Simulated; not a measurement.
# The perfect (9,0) C nanotube, part 4 of 4

Wanted: the relaxed geometry and the bands of the (9,0) C nanotube.

DFT PBE, plane waves, PAW; relaxation of a wire's period (the session's first sound run).

So far, band gap (eV): step 3 (the wire at its relaxed period) 0.102; step 4 (relaxing the atoms, period over the relaxed period 0.96, k-mesh …) 0.554; step 5 (relaxing the atoms, period over the relaxed period 0.98, k-mesh …) 0.370.

## (6) At a strained period, period over the relaxed period 1.02, k-mesh 1×1×14

Level of this step: DFT PBE, plane waves, PAW; relaxation at a fixed period.

The period is set to 1.02 times the relaxed one and the atoms relax within it: strain changes bond lengths and angles, which shifts the bands against each other. Against the first PBE run of this kind, the mesh along the wire has 14 points against 19.

The cell differs from the one that the last finished run ended in (c 4.184 → 4.355 Å).

input.yaml

```yaml
crystal:
  lattice:
    - [13.846, 0.0, 0.0]
    - [0.0, 13.739, 0.0]
    - [0.0, 0.0, 4.3552171341]
  atoms:
    - { symbol: C, position: [0.257647132, 0.588896789, 0.000473985] }
    - { symbol: C, position: [0.257647132, 0.411098769, 0.000473985] }
    - { symbol: C, position: [0.37104145, 0.725104532, 0.000481504] }
    - { symbol: C, position: [0.37104145, 0.274891026, 0.000481504] }
    - { symbol: C, position: [0.544784148, 0.755975731, 0.000473794] }
    - { symbol: C, position: [0.544784148, 0.244019827, 0.000473794] }
    - { symbol: C, position: [0.69756727, 0.667070894, 0.00047473] }
    - { symbol: C, position: [0.69756727, 0.332924664, 0.00047473] }
    - { symbol: C, position: [0.757909579, 0.499997779, 0.000482381] }
    - { symbol: C, position: [0.257647132, 0.588896789, 0.332859348] }
    - { symbol: C, position: [0.257647132, 0.411098769, 0.332859348] }
    - { symbol: C, position: [0.37104145, 0.725104532, 0.332851829] }
    - { symbol: C, position: [0.37104145, 0.274891026, 0.332851829] }
    - { symbol: C, position: [0.544784148, 0.755975731, 0.332859539] }
    - { symbol: C, position: [0.544784148, 0.244019827, 0.332859539] }
    - { symbol: C, position: [0.69756727, 0.667070894, 0.332858603] }
    - { symbol: C, position: [0.69756727, 0.332924664, 0.332858603] }
    - { symbol: C, position: [0.757909579, 0.499997779, 0.332850952] }
    - { symbol: C, position: [0.242089214, 0.499997779, 0.500482381] }
    - { symbol: C, position: [0.302431523, 0.667070894, 0.50047473] }
    - { symbol: C, position: [0.302431523, 0.332924664, 0.50047473] }
    - { symbol: C, position: [0.455214645, 0.755975731, 0.500473794] }
    - { symbol: C, position: [0.455214645, 0.244019827, 0.500473794] }
    - { symbol: C, position: [0.628957343, 0.725104532, 0.500481504] }
    - { symbol: C, position: [0.628957343, 0.274891026, 0.500481504] }
    - { symbol: C, position: [0.742351661, 0.588896789, 0.500473985] }
    - { symbol: C, position: [0.742351661, 0.411098769, 0.500473985] }
    - { symbol: C, position: [0.242089214, 0.499997779, 0.832850952] }
    - { symbol: C, position: [0.302431523, 0.667070894, 0.832858603] }
    - { symbol: C, position: [0.302431523, 0.332924664, 0.832858603] }
    - { symbol: C, position: [0.455214645, 0.755975731, 0.832859539] }
    - { symbol: C, position: [0.455214645, 0.244019827, 0.832859539] }
    - { symbol: C, position: [0.628957343, 0.725104532, 0.832851829] }
    - { symbol: C, position: [0.628957343, 0.274891026, 0.832851829] }
    - { symbol: C, position: [0.742351661, 0.588896789, 0.832859348] }
    - { symbol: C, position: [0.742351661, 0.411098769, 0.832859348] }
kpoints:
  mp_grid: { grid: [1, 1, 14] }
  band_path: { path: ["Γ", Z], npoints: 90 }
scf:
  occupations: { method: fermi_dirac, width: 0.05 }
hamiltonian:
  xc: pbe
relax:
  max_steps: 40
  f_tol: 0.02
output:
  stress: true
```

Command:

```bash
$ dft run input.yaml --threads 4 --pin off --max-ram 16384MiB --backend cpu --events-out ev --progress --plain --runs-dir out
```

Numbers of over 12 decimals in the logs are rounded to 6 here.

What it wrote:

```text
[...]
Crystal: 36 atoms, lattice volume = 828.494 Å³
Basis set: ecut = 420 eV, 16209 PW (Γ), exchange–correlation on 192×192×60 points (8 copies of the dense FFT grid, shifted against one another)
Bands: 108, of which v1, the nominal top of the filled ones, is band 72 counted from 1 (71 counted from 0)
Symmetry: 8 space group operations
[...]
- { symbol: C, position: [0.544628, 0.244909, 0.000694186] }
    - { symbol: C, position: [0.696880, 0.666490, 0.000694796] }
    - { symbol: C, position: [0.696880, 0.333505, 0.000694796] }
[...]
- { symbol: C, position: [0.628509, 0.724322, 0.832631] }
    - { symbol: C, position: [0.628509, 0.275674, 0.832631] }
    - { symbol: C, position: [0.741509, 0.588588, 0.832639] }
    - { symbol: C, position: [0.741509, 0.411407, 0.832639] }
[key lines of the parts left out:]
SCF converged after 6 iterations
Free energy (F): -9027.826686 eV
Fermi energy:    0.097099 eV
P = ⅓ Tr σ = -2.5243 GPa (-25.243 kbar)
```

Elapsed: 4.4 min, on 4 threads of Arm Neoverse N1, shared host; peak memory 4.5 GiB.

The steps of the relaxation:

```csv
step,energy less that of the first step (eV),largest force component (eV/Å)
1,0.0000,0.0717
2,-0.0199,0.0158
```

Forces are held to the 8 operations that the run works with; a distortion that breaks them can't arise in this run.

The atoms that moved most (Å):

| atom | dx | dy | dz | length |
| --- | --- | --- | --- | --- |
| C28 | 0.012 | 0.000 | -0.001 | 0.012 |
| C19 | 0.012 | 0.000 | 0.001 | 0.012 |
| C18 | -0.012 | 0.000 | -0.001 | 0.012 |
| C9 | -0.012 | 0.000 | 0.001 | 0.012 |
| C20 | 0.010 | -0.008 | 0.001 | 0.012 |
| C29 | 0.010 | -0.008 | -0.001 | 0.012 |
| C16 | -0.010 | -0.008 | -0.001 | 0.012 |
| C7 | -0.010 | -0.008 | 0.001 | 0.012 |

Final coordinates:

```cif
data_structure
_symmetry_space_group_name_H-M 'P 1'
_symmetry_Int_Tables_number 1
_cell_length_a 13.8460
_cell_length_b 13.7390
_cell_length_c 4.3552
_cell_angle_alpha 90.000
_cell_angle_beta 90.000
_cell_angle_gamma 90.000
_cell_volume 828.49
loop_
_atom_site_label
_atom_site_type_symbol
_atom_site_fract_x
_atom_site_fract_y
_atom_site_fract_z
_atom_site_occupancy
C1 C 0.25849 0.58859 0.00069 1
C2 C 0.25849 0.41141 0.00069 1
C3 C 0.37149 0.72432 0.00070 1
C4 C 0.37149 0.27567 0.00070 1
C5 C 0.54463 0.75509 0.00069 1
C6 C 0.54463 0.24491 0.00069 1
C7 C 0.69688 0.66649 0.00069 1
C8 C 0.69688 0.33351 0.00069 1
C9 C 0.75701 0.50000 0.00070 1
C10 C 0.25849 0.58859 0.33264 1
C11 C 0.25849 0.41141 0.33264 1
C12 C 0.37149 0.72432 0.33263 1
C13 C 0.37149 0.27567 0.33263 1
C14 C 0.54463 0.75509 0.33264 1
C15 C 0.54463 0.24491 0.33264 1
C16 C 0.69688 0.66649 0.33264 1
C17 C 0.69688 0.33351 0.33264 1
C18 C 0.75701 0.50000 0.33263 1
C19 C 0.24299 0.50000 0.50070 1
C20 C 0.30312 0.66649 0.50069 1
C21 C 0.30312 0.33351 0.50069 1
C22 C 0.45537 0.75509 0.50069 1
C23 C 0.45537 0.24491 0.50069 1
C24 C 0.62851 0.72432 0.50070 1
C25 C 0.62851 0.27567 0.50070 1
C26 C 0.74151 0.58859 0.50069 1
C27 C 0.74151 0.41141 0.50069 1
C28 C 0.24299 0.50000 0.83263 1
C29 C 0.30312 0.66649 0.83264 1
C30 C 0.30312 0.33351 0.83264 1
C31 C 0.45537 0.75509 0.83264 1
C32 C 0.45537 0.24491 0.83264 1
C33 C 0.62851 0.72432 0.83263 1
C34 C 0.62851 0.27567 0.83263 1
C35 C 0.74151 0.58859 0.83264 1
C36 C 0.74151 0.41141 0.83264 1
```

The electronic bands at the labelled points (eV, zero at the Fermi level; v1 is the highest filled band, c1 the lowest empty one):

| point | v4 | v3 | v2 | v1 | c1 | c2 | c3 | c4 |
| --- | --- | --- | --- | --- | --- | --- | --- | --- |
| Γ | -1.47 | -1.47 | -0.08 | -0.08 | 0.08 | 0.09 | 0.37 | 0.64 |
| Z | -2.29 | -2.29 | -2.29 | -2.29 | 2.07 | 2.07 | 2.07 | 2.07 |

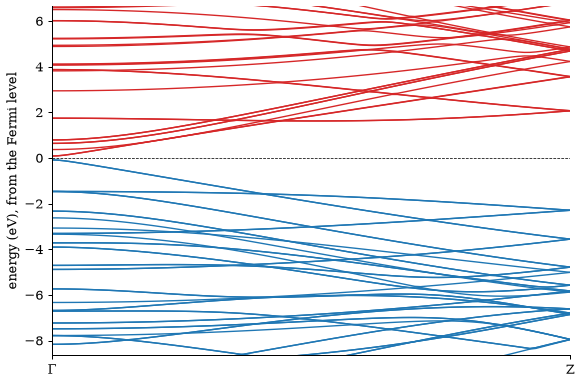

Electronic bands along the path; lines of filled and empty bands in two colours.

The gap is 0.166 eV, against 0.102 eV under PBE at the relaxed period.

## (7) Strain along the wire, period over the relaxed period 1.04, k-mesh 1×1×14

The period is set to 1.04 times the relaxed one and the atoms relax within it: strain changes bond lengths and angles, which shifts the bands against each other. Against the first PBE run of this kind, the mesh along the wire has 14 points against 19.

The cell differs from the one that the last finished run ended in (c 4.355 → 4.441 Å).

Edit input.yaml of step 6 so:

```diff
@@ -4,3 +4,3 @@
     - [0.0, 13.739, 0.0]
-    - [0.0, 0.0, 4.3552171341]
+    - [0.0, 0.0, 4.4406135485]
   atoms:
```

What it wrote:

```text
[...]
Crystal: 36 atoms, lattice volume = 844.739 Å³
Basis set: ecut = 420 eV, 16553 PW (Γ), exchange–correlation on 192×192×60 points (8 copies of the dense FFT grid, shifted against one another)
Bands: 108, of which v1, the nominal top of the filled ones, is band 72 counted from 1 (71 counted from 0)
Symmetry: 8 space group operations
[...]
- { symbol: C, position: [0.544436, 0.246011, 0.000956111] }
    - { symbol: C, position: [0.696026, 0.665771, 0.000956582] }
    - { symbol: C, position: [0.696026, 0.334225, 0.000956582] }
[...]
- { symbol: C, position: [0.627950, 0.723350, 0.832374] }
    - { symbol: C, position: [0.627950, 0.276646, 0.832374] }
    - { symbol: C, position: [0.740461, 0.588204, 0.832378] }
    - { symbol: C, position: [0.740461, 0.411791, 0.832378] }
[key lines of the parts left out:]
SCF converged after 7 iterations
Free energy (F): -9026.763423 eV
Fermi energy:    -0.017879 eV
P = ⅓ Tr σ = -4.6035 GPa (-46.035 kbar)
```

The job ended after 5.3 min (4 threads; peak memory 4.6 GiB; 21 min of CPU time).

The steps of the relaxation:

| step | energy less that of the first step (eV) | largest force component (eV/Å) |
| --- | --- | --- |
| 1 | 0.0000 | 0.1183 |
| 2 | -0.0613 | 0.0223 |
| 3 | -0.0635 | 0.0055 |

Forces are held to the 8 operations that the run works with; a distortion that breaks them can't arise in this run.

The atoms that moved most (Å):

```
atom      dx      dy      dz  length
 C28   0.028   0.000  -0.002   0.028
 C19   0.028   0.000   0.002   0.028
  C9  -0.028   0.000   0.002   0.028
 C18  -0.028   0.000  -0.002   0.028
  C2   0.026   0.010   0.002   0.028
 C11   0.026   0.010  -0.002   0.028
  C1   0.026  -0.010   0.002   0.028
 C10   0.026  -0.010  -0.002   0.028
```

Final coordinates:

```xyz
36
Lattice="13.8460 0.0000 0.0000 0.0000 13.7390 0.0000 0.0000 0.0000 4.4406" Properties=species:S:1:pos:R:3
C     3.5936    8.0813    0.0042
C     3.5936    5.6576    0.0042
C     5.1514    9.9381    0.0043
C     5.1514    3.8008    0.0043
C     7.5383   10.3590    0.0042
C     7.5383    3.3799    0.0042
C     9.6372    9.1470    0.0042
C     9.6372    4.5919    0.0042
C    10.4661    6.8695    0.0043
C     3.5936    8.0813    1.4760
C     3.5936    5.6576    1.4760
C     5.1514    9.9381    1.4759
C     5.1514    3.8008    1.4759
C     7.5383   10.3590    1.4760
C     7.5383    3.3799    1.4760
C     9.6372    9.1470    1.4760
C     9.6372    4.5919    1.4760
C    10.4661    6.8695    1.4759
C     3.3799    6.8695    2.2246
C     4.2088    9.1470    2.2246
C     4.2088    4.5919    2.2246
C     6.3077   10.3590    2.2246
C     6.3077    3.3799    2.2246
C     8.6946    9.9381    2.2246
C     8.6946    3.8008    2.2246
C    10.2524    8.0813    2.2246
C    10.2524    5.6576    2.2246
C     3.3799    6.8695    3.6963
C     4.2088    9.1470    3.6963
C     4.2088    4.5919    3.6963
C     6.3077   10.3590    3.6963
C     6.3077    3.3799    3.6963
C     8.6946    9.9381    3.6963
C     8.6946    3.8008    3.6963
C    10.2524    8.0813    3.6963
C    10.2524    5.6576    3.6963
```

The gap is 0.428 eV, against 0.102 eV under PBE at the relaxed period.

## (8) At a strained period, period over the relaxed period 1.06, k-mesh 1×1×14

The period is set to 1.06 times the relaxed one and the atoms relax within it: strain changes bond lengths and angles, which shifts the bands against each other. Against the first PBE run of this kind, the mesh along the wire has 14 points against 19.

The cell differs from the one that the last finished run ended in (c 4.441 → 4.526 Å).

Edit input.yaml of step 7 so:

```diff
@@ -4,3 +4,3 @@
     - [0.0, 13.739, 0.0]
-    - [0.0, 0.0, 4.4406135485]
+    - [0.0, 0.0, 4.5260099629]
   atoms:
```

What it wrote:

```text
[...]
Crystal: 36 atoms, lattice volume = 860.984 Å³
Basis set: ecut = 420 eV, 16877 PW (Γ), exchange–correlation on 192×192×64 points (8 copies of the dense FFT grid, shifted against one another)
Bands: 108, of which v1, the nominal top of the filled ones, is band 72 counted from 1 (71 counted from 0)
Symmetry: 8 space group operations
[...]
- { symbol: C, position: [0.544320, 0.246672, 0.000978619] }
    - { symbol: C, position: [0.695515, 0.665339, 0.000978914] }
    - { symbol: C, position: [0.695515, 0.334656, 0.000978914] }
[...]
- { symbol: C, position: [0.627616, 0.722767, 0.832356] }
    - { symbol: C, position: [0.627616, 0.277229, 0.832356] }
    - { symbol: C, position: [0.739836, 0.587974, 0.832356] }
    - { symbol: C, position: [0.739836, 0.412021, 0.832356] }
[key lines of the parts left out:]
SCF converged after 4 iterations
Free energy (F): -9025.049263 eV
Fermi energy:    -0.132129 eV
P = ⅓ Tr σ = -6.6302 GPa (-66.302 kbar)
```

It took 5.2 min on 4 threads; peak memory 4.7 GiB; 20 min of CPU time.

The gap is 0.675 eV, against 0.102 eV under PBE at the relaxed period.

## (9) Side by side

Times are for 4 threads of Arm Neoverse N1, shared host. The series side by side:

```
no.  period over the relaxed period  k-mesh  free energy less the lowest (eV)  pressure (GPa)  band gap (eV)     time  memory (GiB)
  1                            0.96  1×1×15                             1.274           5.594         0.5540  4.7 min           4.3
  2                            0.98  1×1×15                           0.02501           2.642         0.3695  5.1 min           4.4
  3                            1.02  1×1×14                                 0          -2.524         0.1664  4.4 min           4.5
  4                            1.04  1×1×14                             1.063          -4.603         0.4283  5.3 min           4.6
  5                            1.06  1×1×14                             2.777          -6.630         0.6747  5.2 min           4.7
```

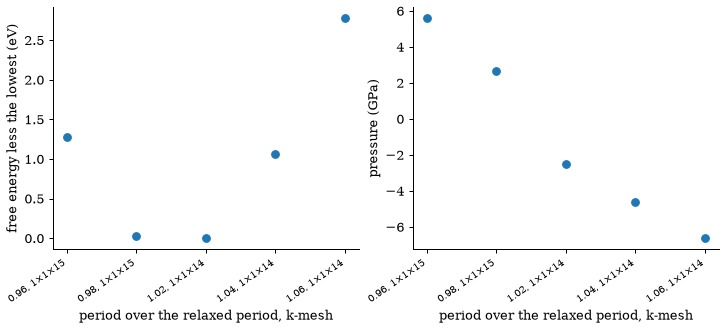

The series as plots.

## (10) Results

| Quantity | Value |
| --- | --- |
| cell length, PBE | 4.270 Å |
| gap, PBE | 0.102 eV |
| gap, period scaled by 0.96 | 0.554 eV |
| gap, period scaled by 0.98 | 0.370 eV |
| gap, period scaled by 1.02 | 0.166 eV |
| gap, period scaled by 1.04 | 0.428 eV |
| gap, period scaled by 1.06 | 0.675 eV |

In words: Under PBE the cell's length is 4.27 Å, and a gap of 0.10 eV makes it a semiconductor. Strain matters: under PBE the gap goes from 0.10 eV to 0.554 eV at 0.96 times the period, 0.370 eV at 0.98 times the period, 0.166 eV at 1.02 times the period, 0.428 eV at 1.04 times the period and 0.675 eV at 1.06 times the period. Where the gap is under about 0.35 eV, the smearing of 0.05 eV partly fills the band edges in the SCF.

[Logs are printed without paths, hosts, clocks, repeated set-up lines and the standing remarks that a program may print on its own settings, such as how far it seeks lower states.]

[Hosts, paths, dates, database ids (printed as entryN), source tags and the programs' standing remarks are cut or masked in the printed files.]
